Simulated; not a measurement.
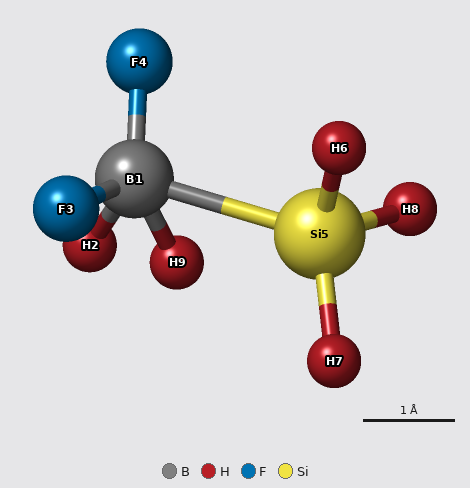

Figure 1. The input geometry (ball-and-stick view, seen at a tilt; atoms are numbered from 1 in the order of the input). Bond lengths as drawn: B–F 1.37 Å, B–H 1.28 to 1.38 Å, B–Si 2.19 Å and H–Si 1.50 Å.

BSiH5F2: molecular dynamics (part 1 of 5)

BSiH5F2, computed with RKS PBE/6-31G*.

It belongs to a series of runs on one base structure; here: dynamics from the highest image of the converged band. Figures and captions count atoms from 1; the log counts them from 0 in places.

## What the program printed
```
Engine: dft, aarch64-unknown-linux-gnu
Functional definition: PBE
  parameter kappa = 0.804
  parameter beta = 0.06672455060314922
  exchange = pbe_x(kappa = kappa, mu = beta*pi^2/3)
  correlation = pbe_c(beta = beta)
831 factors; their error is unknown
mean field evaluation 1: about -14056.0905 eV, gradient 3.5e1 eV
mean field evaluation 2: about -14052.0299 eV, gradient 6.3e1 eV
mean field evaluation 4: about -14058.1948 eV, gradient 1.6e0 eV
mean field evaluation 8: about -14058.1986 eV, gradient 3.6e-2 eV
mean field evaluation 16: about -14058.1303 eV, gradient 5.8e-5 eV
mean field -14058.13032352 eV, -516.6267604462 hartree, gradient 5.8e-5 eV, S^2 0.000000; 0 other end points of the search recorded, 0 dependent functions left out
the calculation of the forces begins
reference -14058.13035461 eV, -516.6267615890 hartree; 21, 21 occupied and 53, 53 virtual orbitals, 831 factors
md step     0: t =     0.00 fs  T =   100.0 K  F+E_penalty+E_count = -14058.13032352 eV  E_kin = 0.090482 eV  conserved = -14058.03984152 eV  (26 SCF iters)
these checks for a lower state are left out or cut short: starts, cluster_reference, orbital_swaps, neighbouring_geometries, increment
831 factors; their error is unknown
mean field -14058.12889099 eV, -516.6267078017 hartree, gradient 8.9e-6 eV, S^2 0.000000; 0 other end points of the search recorded, 0 dependent functions left out
the calculation of the forces begins
reference -14058.12892209 eV, -516.6267089446 hartree; 21, 21 occupied and 53, 53 virtual orbitals, 831 factors
md step     1: t =     0.50 fs  T =    98.4 K  F+E_penalty+E_count = -14058.12889099 eV  E_kin = 0.089064 eV  conserved = -14058.03982717 eV  (30 SCF iters)
[... from here on the SCF iterations and repeated set-up lines of each step are left out, up to the last step ...]
md step     2: t =     1.00 fs  T =    93.9 K  F+E_penalty+E_count = -14058.12479700 eV  E_kin = 0.085006 eV  conserved = -14058.03979149 eV  (30 SCF iters)
md step     3: t =     1.50 fs  T =    87.2 K  F+E_penalty+E_count = -14058.11859842 eV  E_kin = 0.078858 eV  conserved = -14058.03974056 eV  (30 SCF iters)
md step     4: t =     2.00 fs  T =    78.9 K  F+E_penalty+E_count = -14058.11109472 eV  E_kin = 0.071412 eV  conserved = -14058.03968267 eV  (30 SCF iters)
md step     5: t =     2.50 fs  T =    70.3 K  F+E_penalty+E_count = -14058.10319838 eV  E_kin = 0.063572 eV  conserved = -14058.03962656 eV  (29 SCF iters)
md step     6: t =     3.00 fs  T =    62.1 K  F+E_penalty+E_count = -14058.09579542 eV  E_kin = 0.056215 eV  conserved = -14058.03958035 eV  (29 SCF iters)
md step     7: t =     3.50 fs  T =    55.3 K  F+E_penalty+E_count = -14058.08961638 eV  E_kin = 0.050066 eV  conserved = -14058.03955031 eV  (29 SCF iters)
md step     8: t =     4.00 fs  T =    50.4 K  F+E_penalty+E_count = -14058.08513680 eV  E_kin = 0.045597 eV  conserved = -14058.03954010 eV  (29 SCF iters)
md step     9: t =     4.50 fs  T =    47.5 K  F+E_penalty+E_count = -14058.08252031 eV  E_kin = 0.042970 eV  conserved = -14058.03954991 eV  (30 SCF iters)
md step    10: t =     5.00 fs  T =    46.5 K  F+E_penalty+E_count = -14058.08161300 eV  E_kin = 0.042036 eV  conserved = -14058.03957707 eV  (29 SCF iters)
md step    11: t =     5.50 fs  T =    46.8 K  F+E_penalty+E_count = -14058.08198701 eV  E_kin = 0.042371 eV  conserved = -14058.03961606 eV  (29 SCF iters)
md step    12: t =     6.00 fs  T =    47.9 K  F+E_penalty+E_count = -14058.08302837 eV  E_kin = 0.043369 eV  conserved = -14058.03965956 eV  (29 SCF iters)
md step    13: t =     6.50 fs  T =    49.0 K  F+E_penalty+E_count = -14058.08405500 eV  E_kin = 0.044356 eV  conserved = -14058.03969920 eV  (30 SCF iters)
md step    14: t =     7.00 fs  T =    49.4 K  F+E_penalty+E_count = -14058.08444882 eV  E_kin = 0.044722 eV  conserved = -14058.03972708 eV  (30 SCF iters)
md step    15: t =     7.50 fs  T =    48.7 K  F+E_penalty+E_count = -14058.08378130 eV  E_kin = 0.044044 eV  conserved = -14058.03973687 eV  (30 SCF iters)
md step    16: t =     8.00 fs  T =    46.6 K  F+E_penalty+E_count = -14058.08191162 eV  E_kin = 0.042186 eV  conserved = -14058.03972517 eV  (30 SCF iters)
md step    17: t =     8.50 fs  T =    43.5 K  F+E_penalty+E_count = -14058.07903758 eV  E_kin = 0.039345 eV  conserved = -14058.03969275 eV  (26 SCF iters)
md step    18: t =     9.00 fs  T =    39.8 K  F+E_penalty+E_count = -14058.07568300 eV  E_kin = 0.036039 eV  conserved = -14058.03964449 eV  (29 SCF iters)
md step    19: t =     9.50 fs  T =    36.5 K  F+E_penalty+E_count = -14058.07261793 eV  E_kin = 0.033029 eV  conserved = -14058.03958915 eV  (29 SCF iters)
md step    20: t =    10.00 fs  T =    34.5 K  F+E_penalty+E_count = -14058.07072001 eV  E_kin = 0.031182 eV  conserved = -14058.03953765 eV  (23 SCF iters)
md step    21: t =    10.50 fs  T =    34.6 K  F+E_penalty+E_count = -14058.07080323 eV  E_kin = 0.031303 eV  conserved = -14058.03950056 eV  (23 SCF iters)
md step    22: t =    11.00 fs  T =    37.5 K  F+E_penalty+E_count = -14058.07345264 eV  E_kin = 0.033967 eV  conserved = -14058.03948551 eV  (29 SCF iters)
md step    23: t =    11.50 fs  T =    43.6 K  F+E_penalty+E_count = -14058.07890616 eV  E_kin = 0.039411 eV  conserved = -14058.03949506 eV  (29 SCF iters)
md step    24: t =    12.00 fs  T =    52.5 K  F+E_penalty+E_count = -14058.08701448 eV  E_kin = 0.047488 eV  conserved = -14058.03952610 eV  (29 SCF iters)
md step    25: t =    12.50 fs  T =    63.8 K  F+E_penalty+E_count = -14058.09728961 eV  E_kin = 0.057719 eV  conserved = -14058.03957066 eV  (29 SCF iters)
md step    26: t =    13.00 fs  T =    76.7 K  F+E_penalty+E_count = -14058.10902911 eV  E_kin = 0.069411 eV  conserved = -14058.03961802 eV  (29 SCF iters)
md step    27: t =    13.50 fs  T =    90.4 K  F+E_penalty+E_count = -14058.12148464 eV  E_kin = 0.081828 eV  conserved = -14058.03965697 eV  (30 SCF iters)
md step    28: t =    14.00 fs  T =   104.3 K  F+E_penalty+E_count = -14058.13403765 eV  E_kin = 0.094359 eV  conserved = -14058.03967817 eV  (29 SCF iters)
md step    29: t =    14.50 fs  T =   117.9 K  F+E_penalty+E_count = -14058.14634826 eV  E_kin = 0.106673 eV  conserved = -14058.03967546 eV  (28 SCF iters)
md step    30: t =    15.00 fs  T =   131.3 K  F+E_penalty+E_count = -14058.15845553 eV  E_kin = 0.118809 eV  conserved = -14058.03964630 eV  (28 SCF iters)
md step    31: t =    15.50 fs  T =   145.0 K  F+E_penalty+E_count = -14058.17082080 eV  E_kin = 0.131229 eV  conserved = -14058.03959153 eV  (27 SCF iters)
md step    32: t =    16.00 fs  T =   160.0 K  F+E_penalty+E_count = -14058.18431612 eV  E_kin = 0.144801 eV  conserved = -14058.03951502 eV  (28 SCF iters)
md step    33: t =    16.50 fs  T =   177.7 K  F+E_penalty+E_count = -14058.20016561 eV  E_kin = 0.160743 eV  conserved = -14058.03942301 eV  (28 SCF iters)
md step    34: t =    17.00 fs  T =   199.5 K  F+E_penalty+E_count = -14058.21985033 eV  E_kin = 0.180527 eV  conserved = -14058.03932360 eV  (27 SCF iters)
md step    35: t =    17.50 fs  T =   227.4 K  F+E_penalty+E_count = -14058.24498565 eV  E_kin = 0.205760 eV  conserved = -14058.03922606 eV  (27 SCF iters)
md step    36: t =    18.00 fs  T =   263.1 K  F+E_penalty+E_count = -14058.27717874 eV  E_kin = 0.238038 eV  conserved = -14058.03914119 eV  (26 SCF iters)
md step    37: t =    18.50 fs  T =   308.1 K  F+E_penalty+E_count = -14058.31786676 eV  E_kin = 0.278784 eV  conserved = -14058.03908243 eV  (27 SCF iters)
md step    38: t =    19.00 fs  T =   363.7 K  F+E_penalty+E_count = -14058.36812722 eV  E_kin = 0.329061 eV  conserved = -14058.03906594 eV  (28 SCF iters)
md step    39: t =    19.50 fs  T =   430.3 K  F+E_penalty+E_count = -14058.42844820 eV  E_kin = 0.389335 eV  conserved = -14058.03911341 eV  (27 SCF iters)
md step    40: t =    20.00 fs  T =   507.5 K  F+E_penalty+E_count = -14058.49843016 eV  E_kin = 0.459177 eV  conserved = -14058.03925362 eV  (27 SCF iters)
md step    41: t =    20.50 fs  T =   593.3 K  F+E_penalty+E_count = -14058.57639535 eV  E_kin = 0.536872 eV  conserved = -14058.03952340 eV  (26 SCF iters)
md step    42: t =    21.00 fs  T =   684.0 K  F+E_penalty+E_count = -14058.65890241 eV  E_kin = 0.618940 eV  conserved = -14058.03996254 eV  (26 SCF iters)
md step    43: t =    21.50 fs  T =   773.3 K  F+E_penalty+E_count = -14058.74025206 eV  E_kin = 0.699655 eV  conserved = -14058.04059738 eV  (26 SCF iters)
md step    44: t =    22.00 fs  T =   851.9 K  F+E_penalty+E_count = -14058.81222640 eV  E_kin = 0.770814 eV  conserved = -14058.04141208 eV  (26 SCF iters)
md step    45: t =    22.50 fs  T =   908.7 K  F+E_penalty+E_count = -14058.86451264 eV  E_kin = 0.822219 eV  conserved = -14058.04229407 eV  (27 SCF iters)
md step    46: t =    23.00 fs  T =   932.3 K  F+E_penalty+E_count = -14058.88653474 eV  E_kin = 0.843541 eV  conserved = -14058.04299354 eV  (26 SCF iters)
md step    47: t =    23.50 fs  T =   915.2 K  F+E_penalty+E_count = -14058.87123923 eV  E_kin = 0.828100 eV  conserved = -14058.04313907 eV  (26 SCF iters)
md step    48: t =    24.00 fs  T =   860.0 K  F+E_penalty+E_count = -14058.82048781 eV  E_kin = 0.778122 eV  conserved = -14058.04236570 eV  (27 SCF iters)
md step    49: t =    24.50 fs  T =   783.9 K  F+E_penalty+E_count = -14058.74991289 eV  E_kin = 0.709289 eV  conserved = -14058.04062383 eV  (28 SCF iters)
md step    50: t =    25.00 fs  T =   718.8 K  F+E_penalty+E_count = -14058.68883395 eV  E_kin = 0.650363 eV  conserved = -14058.03847049 eV  (28 SCF iters)
md step    51: t =    25.50 fs  T =   701.1 K  F+E_penalty+E_count = -14058.67133485 eV  E_kin = 0.634352 eV  conserved = -14058.03698235 eV  (27 SCF iters)
md step    52: t =    26.00 fs  T =   755.1 K  F+E_penalty+E_count = -14058.72030860 eV  E_kin = 0.683235 eV  conserved = -14058.03707352 eV  (27 SCF iters)
md step    53: t =    26.50 fs  T =   879.3 K  F+E_penalty+E_count = -14058.83431402 eV  E_kin = 0.795579 eV  conserved = -14058.03873536 eV  (27 SCF iters)
md step    54: t =    27.00 fs  T =  1046.3 K  F+E_penalty+E_count = -14058.98772666 eV  E_kin = 0.946681 eV  conserved = -14058.04104567 eV  (27 SCF iters)
md step    55: t =    27.50 fs  T =  1217.0 K  F+E_penalty+E_count = -14059.14407643 eV  E_kin = 1.101145 eV  conserved = -14058.04293165 eV  (27 SCF iters)
md step    56: t =    28.00 fs  T =  1357.4 K  F+E_penalty+E_count = -14059.27204192 eV  E_kin = 1.228203 eV  conserved = -14058.04383870 eV  (25 SCF iters)
md step    57: t =    28.50 fs  T =  1448.5 K  F+E_penalty+E_count = -14059.35442337 eV  E_kin = 1.310620 eV  conserved = -14058.04380353 eV  (27 SCF iters)
md step    58: t =    29.00 fs  T =  1486.8 K  F+E_penalty+E_count = -14059.38844556 eV  E_kin = 1.345281 eV  conserved = -14058.04316464 eV  (28 SCF iters)
md step    59: t =    29.50 fs  T =  1479.8 K  F+E_penalty+E_count = -14059.38122205 eV  E_kin = 1.338946 eV  conserved = -14058.04227580 eV  (28 SCF iters)
md step    60: t =    30.00 fs  T =  1440.2 K  F+E_penalty+E_count = -14059.34452531 eV  E_kin = 1.303138 eV  conserved = -14058.04138692 eV  (28 SCF iters)
md step    61: t =    30.50 fs  T =  1381.8 K  F+E_penalty+E_count = -14059.29087526 eV  E_kin = 1.250242 eV  conserved = -14058.04063362 eV  (27 SCF iters)
md step    62: t =    31.00 fs  T =  1316.5 K  F+E_penalty+E_count = -14059.23129631 eV  E_kin = 1.191235 eV  conserved = -14058.04006094 eV  (27 SCF iters)
md step    63: t =    31.50 fs  T =  1254.1 K  F+E_penalty+E_count = -14059.17440335 eV  E_kin = 1.134738 eV  conserved = -14058.03966572 eV  (27 SCF iters)
md step    64: t =    32.00 fs  T =  1201.2 K  F+E_penalty+E_count = -14059.12628003 eV  E_kin = 1.086858 eV  conserved = -14058.03942163 eV  (27 SCF iters)
md step    65: t =    32.50 fs  T =  1162.1 K  F+E_penalty+E_count = -14059.09075918 eV  E_kin = 1.051463 eV  conserved = -14058.03929624 eV  (27 SCF iters)
md step    66: t =    33.00 fs  T =  1139.0 K  F+E_penalty+E_count = -14059.06983774 eV  E_kin = 1.030577 eV  conserved = -14058.03926063 eV  (27 SCF iters)
md step    67: t =    33.50 fs  T =  1132.6 K  F+E_penalty+E_count = -14059.06406815 eV  E_kin = 1.024773 eV  conserved = -14058.03929498 eV  (28 SCF iters)
md step    68: t =    34.00 fs  T =  1142.2 K  F+E_penalty+E_count = -14059.07285205 eV  E_kin = 1.033466 eV  conserved = -14058.03938650 eV  (28 SCF iters)
md step    69: t =    34.50 fs  T =  1166.1 K  F+E_penalty+E_count = -14059.09464076 eV  E_kin = 1.055114 eV  conserved = -14058.03952704 eV  (28 SCF iters)
md step    70: t =    35.00 fs  T =  1201.8 K  F+E_penalty+E_count = -14059.12707941 eV  E_kin = 1.087371 eV  conserved = -14058.03970881 eV  (27 SCF iters)
md step    71: t =    35.50 fs  T =  1245.8 K  F+E_penalty+E_count = -14059.16715018 eV  E_kin = 1.127228 eV  conserved = -14058.03992199 eV  (27 SCF iters)
md step    72: t =    36.00 fs  T =  1294.4 K  F+E_penalty+E_count = -14059.21135318 eV  E_kin = 1.171200 eV  conserved = -14058.04015306 eV  (27 SCF iters)
md step    73: t =    36.50 fs  T =  1343.4 K  F+E_penalty+E_count = -14059.25593477 eV  E_kin = 1.215545 eV  conserved = -14058.04038948 eV  (27 SCF iters)
md step    74: t =    37.00 fs  T =  1388.7 K  F+E_penalty+E_count = -14059.29711909 eV  E_kin = 1.256498 eV  conserved = -14058.04062107 eV  (26 SCF iters)
md step    75: t =    37.50 fs  T =  1426.2 K  F+E_penalty+E_count = -14059.33129765 eV  E_kin = 1.290454 eV  conserved = -14058.04084342 eV  (25 SCF iters)
md step    76: t =    38.00 fs  T =  1452.3 K  F+E_penalty+E_count = -14059.35514845 eV  E_kin = 1.314094 eV  conserved = -14058.04105407 eV  (26 SCF iters)
md step    77: t =    38.50 fs  T =  1463.8 K  F+E_penalty+E_count = -14059.36574014 eV  E_kin = 1.324500 eV  conserved = -14058.04123985 eV  (27 SCF iters)
md step    78: t =    39.00 fs  T =  1458.2 K  F+E_penalty+E_count = -14059.36080131 eV  E_kin = 1.319447 eV  conserved = -14058.04135480 eV  (27 SCF iters)
md step    79: t =    39.50 fs  T =  1434.7 K  F+E_penalty+E_count = -14059.33944392 eV  E_kin = 1.298134 eV  conserved = -14058.04131033 eV  (27 SCF iters)
md step    80: t =    40.00 fs  T =  1395.2 K  F+E_penalty+E_count = -14059.30344733 eV  E_kin = 1.262447 eV  conserved = -14058.04100081 eV  (27 SCF iters)
md step    81: t =    40.50 fs  T =  1346.5 K  F+E_penalty+E_count = -14059.25868911 eV  E_kin = 1.218315 eV  conserved = -14058.04037436 eV  (28 SCF iters)
md step    82: t =    41.00 fs  T =  1299.9 K  F+E_penalty+E_count = -14059.21566513 eV  E_kin = 1.176135 eV  conserved = -14058.03952996 eV  (28 SCF iters)
md step    83: t =    41.50 fs  T =  1269.9 K  F+E_penalty+E_count = -14059.18778912 eV  E_kin = 1.149041 eV  conserved = -14058.03874773 eV  (27 SCF iters)
md step    84: t =    42.00 fs  T =  1269.6 K  F+E_penalty+E_count = -14059.18713064 eV  E_kin = 1.148750 eV  conserved = -14058.03838114 eV  (27 SCF iters)
md step    85: t =    42.50 fs  T =  1304.8 K  F+E_penalty+E_count = -14059.21924315 eV  E_kin = 1.180605 eV  conserved = -14058.03863812 eV  (26 SCF iters)
md step    86: t =    43.00 fs  T =  1371.3 K  F+E_penalty+E_count = -14059.28016895 eV  E_kin = 1.240738 eV  conserved = -14058.03943092 eV  (27 SCF iters)
md step    87: t =    43.50 fs  T =  1455.9 K  F+E_penalty+E_count = -14059.35771930 eV  E_kin = 1.317286 eV  conserved = -14058.04043313 eV  (27 SCF iters)
md step    88: t =    44.00 fs  T =  1541.7 K  F+E_penalty+E_count = -14059.43623788 eV  E_kin = 1.394949 eV  conserved = -14058.04128842 eV  (27 SCF iters)
md step    89: t =    44.50 fs  T =  1613.7 K  F+E_penalty+E_count = -14059.50191760 eV  E_kin = 1.460129 eV  conserved = -14058.04178839 eV  (27 SCF iters)
md step    90: t =    45.00 fs  T =  1662.4 K  F+E_penalty+E_count = -14059.54609051 eV  E_kin = 1.504182 eV  conserved = -14058.04190877 eV  (27 SCF iters)
md step    91: t =    45.50 fs  T =  1684.4 K  F+E_penalty+E_count = -14059.56582347 eV  E_kin = 1.524079 eV  conserved = -14058.04174472 eV  (27 SCF iters)
md step    92: t =    46.00 fs  T =  1681.3 K  F+E_penalty+E_count = -14059.56267101 eV  E_kin = 1.521245 eV  conserved = -14058.04142556 eV  (28 SCF iters)
md step    93: t =    46.50 fs  T =  1657.5 K  F+E_penalty+E_count = -14059.54080239 eV  E_kin = 1.499742 eV  conserved = -14058.04106074 eV  (28 SCF iters)
md step    94: t =    47.00 fs  T =  1618.7 K  F+E_penalty+E_count = -14059.50534043 eV  E_kin = 1.464620 eV  conserved = -14058.04072055 eV  (26 SCF iters)
md step    95: t =    47.50 fs  T =  1570.3 K  F+E_penalty+E_count = -14059.46126329 eV  E_kin = 1.420829 eV  conserved = -14058.04043443 eV  (28 SCF iters)
md step    96: t =    48.00 fs  T =  1517.1 K  F+E_penalty+E_count = -14059.41289647 eV  E_kin = 1.372694 eV  conserved = -14058.04020228 eV  (28 SCF iters)
md step    97: t =    48.50 fs  T =  1463.1 K  F+E_penalty+E_count = -14059.36385610 eV  E_kin = 1.323850 eV  conserved = -14058.04000655 eV  (28 SCF iters)
md step    98: t =    49.00 fs  T =  1411.8 K  F+E_penalty+E_count = -14059.31727501 eV  E_kin = 1.277452 eV  conserved = -14058.03982270 eV  (28 SCF iters)
md step    99: t =    49.50 fs  T =  1366.6 K  F+E_penalty+E_count = -14059.27613967 eV  E_kin = 1.236509 eV  conserved = -14058.03963093 eV  (27 SCF iters)
md step   100: t =    50.00 fs  T =  1330.8 K  F+E_penalty+E_count = -14059.24355243 eV  E_kin = 1.204124 eV  conserved = -14058.03942872 eV  (28 SCF iters)
md step   101: t =    50.50 fs  T =  1308.0 K  F+E_penalty+E_count = -14059.22273370 eV  E_kin = 1.183494 eV  conserved = -14058.03923940 eV  (27 SCF iters)
md step   102: t =    51.00 fs  T =  1301.4 K  F+E_penalty+E_count = -14059.21663906 eV  E_kin = 1.177528 eV  conserved = -14058.03911143 eV  (28 SCF iters)
md step   103: t =    51.50 fs  T =  1313.1 K  F+E_penalty+E_count = -14059.22721186 eV  E_kin = 1.188107 eV  conserved = -14058.03910500 eV  (28 SCF iters)
md step   104: t =    52.00 fs  T =  1343.0 K  F+E_penalty+E_count = -14059.25448447 eV  E_kin = 1.215216 eV  conserved = -14058.03926874 eV  (27 SCF iters)
md step   105: t =    52.50 fs  T =  1388.4 K  F+E_penalty+E_count = -14059.29587536 eV  E_kin = 1.256256 eV  conserved = -14058.03961909 eV  (27 SCF iters)
md step   106: t =    53.00 fs  T =  1443.2 K  F+E_penalty+E_count = -14059.34599281 eV  E_kin = 1.305861 eV  conserved = -14058.04013204 eV  (27 SCF iters)
md step   107: t =    53.50 fs  T =  1499.0 K  F+E_penalty+E_count = -14059.39707283 eV  E_kin = 1.356325 eV  conserved = -14058.04074786 eV  (27 SCF iters)
md step   108: t =    54.00 fs  T =  1545.7 K  F+E_penalty+E_count = -14059.43998731 eV  E_kin = 1.398610 eV  conserved = -14058.04137686 eV  (28 SCF iters)
md step   109: t =    54.50 fs  T =  1573.6 K  F+E_penalty+E_count = -14059.46572298 eV  E_kin = 1.423825 eV  conserved = -14058.04189833 eV  (27 SCF iters)
md step   110: t =    55.00 fs  T =  1575.1 K  F+E_penalty+E_count = -14059.46731089 eV  E_kin = 1.425150 eV  conserved = -14058.04216135 eV  (28 SCF iters)
md step   111: t =    55.50 fs  T =  1547.4 K  F+E_penalty+E_count = -14059.44214757 eV  E_kin = 1.400142 eV  conserved = -14058.04200588 eV  (27 SCF iters)
md step   112: t =    56.00 fs  T =  1495.3 K  F+E_penalty+E_count = -14059.39430178 eV  E_kin = 1.352969 eV  conserved = -14058.04133283 eV  (28 SCF iters)
md step   113: t =    56.50 fs  T =  1431.8 K  F+E_penalty+E_count = -14059.33570245 eV  E_kin = 1.295479 eV  conserved = -14058.04022364 eV  (25 SCF iters)
md step   114: t =    57.00 fs  T =  1376.5 K  F+E_penalty+E_count = -14059.28452614 eV  E_kin = 1.245505 eV  conserved = -14058.03902090 eV  (27 SCF iters)
md step   115: t =    57.50 fs  T =  1350.1 K  F+E_penalty+E_count = -14059.25979785 eV  E_kin = 1.221562 eV  conserved = -14058.03823603 eV  (28 SCF iters)
md step   116: t =    58.00 fs  T =  1365.4 K  F+E_penalty+E_count = -14059.27372103 eV  E_kin = 1.235457 eV  conserved = -14058.03826357 eV  (28 SCF iters)
md step   117: t =    58.50 fs  T =  1422.1 K  F+E_penalty+E_count = -14059.32589027 eV  E_kin = 1.286786 eV  conserved = -14058.03910436 eV  (27 SCF iters)
md step   118: t =    59.00 fs  T =  1506.3 K  F+E_penalty+E_count = -14059.40327683 eV  E_kin = 1.362914 eV  conserved = -14058.04036311 eV  (28 SCF iters)
md step   119: t =    59.50 fs  T =  1596.4 K  F+E_penalty+E_count = -14059.48601900 eV  E_kin = 1.444495 eV  conserved = -14058.04152431 eV  (27 SCF iters)
md step   120: t =    60.00 fs  T =  1672.1 K  F+E_penalty+E_count = -14059.55514597 eV  E_kin = 1.512905 eV  conserved = -14058.04224111 eV  (27 SCF iters)
```

Cost: the PBE/6-31G* dynamics run behind this (9 atoms in its input) took 6.9 min of wall time on one thread of Arm Neoverse V1, with a peak memory of 0.12 GiB. Launch command: `dft run input.yaml --threads 1 --pin off --max-ram 2048MiB --backend cpu --events-out ev --progress --plain --runs-dir out`. The host was shared, and the program was a development build.
